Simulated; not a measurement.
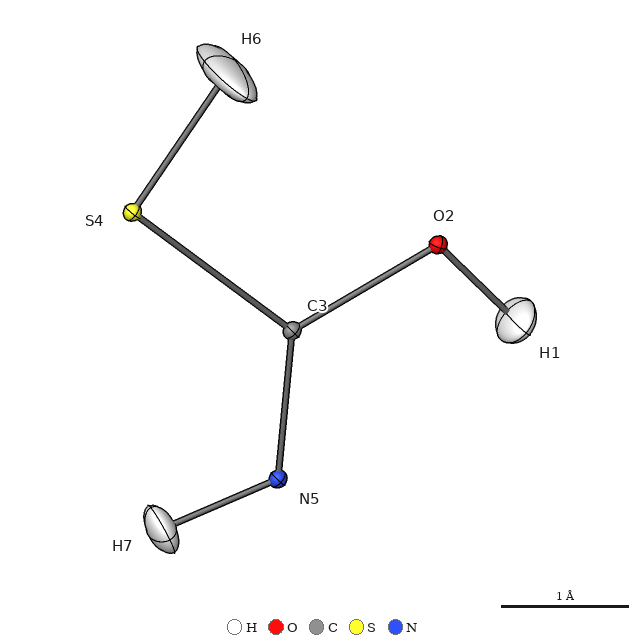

Displacement ellipsoids at the 50 % level, from the internal vibrations of the free molecule (harmonic, no overall translation or rotation; no half-axis is drawn under 0.075 Å). Vibrations computed with RKS PBE0-D4/def2-TZVP. Temperature: 200 K.

Question. Which atom has the largest mean-square displacement?

Answer. H6, with U_eq = 0.0487 Å².

Question. Does H6 move more along its bond or across it?

Answer. Across it: the root-mean-square amplitude is 0.079 Å along the bond and up to 0.345 Å across, since bending and torsion are softer than stretching.

Give the displacement parameters, one line for each set of equivalent atoms.

```json
{"atom": "H1", "U_eq (Å²)": "0.0172", "rms amplitudes (Å)": "0.074, 0.125, 0.175"}
{"atom": "O2", "U_eq (Å²)": "0.00092", "rms amplitudes (Å)": "0.020, 0.027, 0.040"}
{"atom": "C3", "U_eq (Å²)": "0.0014", "rms amplitudes (Å)": "0.034, 0.035, 0.044"}
{"atom": "S4", "U_eq (Å²)": "0.00036", "rms amplitudes (Å)": "0.013, 0.017, 0.025"}
{"atom": "N5", "U_eq (Å²)": "0.00097", "rms amplitudes (Å)": "0.021, 0.029, 0.040"}
{"atom": "H6", "U_eq (Å²)": "0.0487", "rms amplitudes (Å)": "0.079, 0.144, 0.345"}
{"atom": "H7", "U_eq (Å²)": "0.0153", "rms amplitudes (Å)": "0.072, 0.137, 0.147"}
```

Cost: the PBE0-D4/def2-TZVP vibrational analysis behind this (7 atoms in its input) took 42 s of wall time on 4 threads (processor not recorded). The program was a development build.
